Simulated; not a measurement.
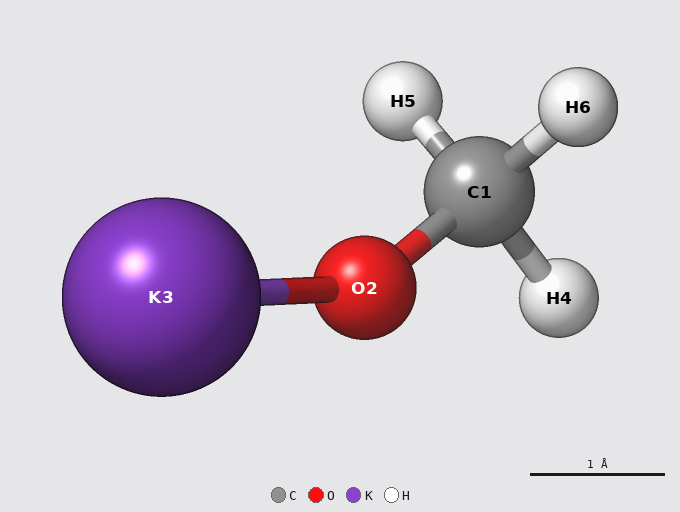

The picture comes from a calculation with the program.

The view is orthographic, and the bar gives the scale. Geometry: atoms displaced at random (about 0.05 Å) from a stationary point of GFN2-xTB.

Write Cartesian coordinates in Å in the frame of the picture: x to the right, y up, z towards the viewer, origin at the mean of the atomic positions.

```xyz
6
CH3KO
C    0.41   0.17  -0.44
O   -0.45  -0.55   0.42
K   -1.97  -0.62   1.99
H    1.01  -0.63  -1.12
H   -0.16   0.84  -1.01
H    1.15   0.80   0.16
```

Cost: the CCSD(T)/def2-TZVPP run behind this (6 atoms in its input) took 38 s of wall time on 4 threads (processor not recorded). The program was a development build.
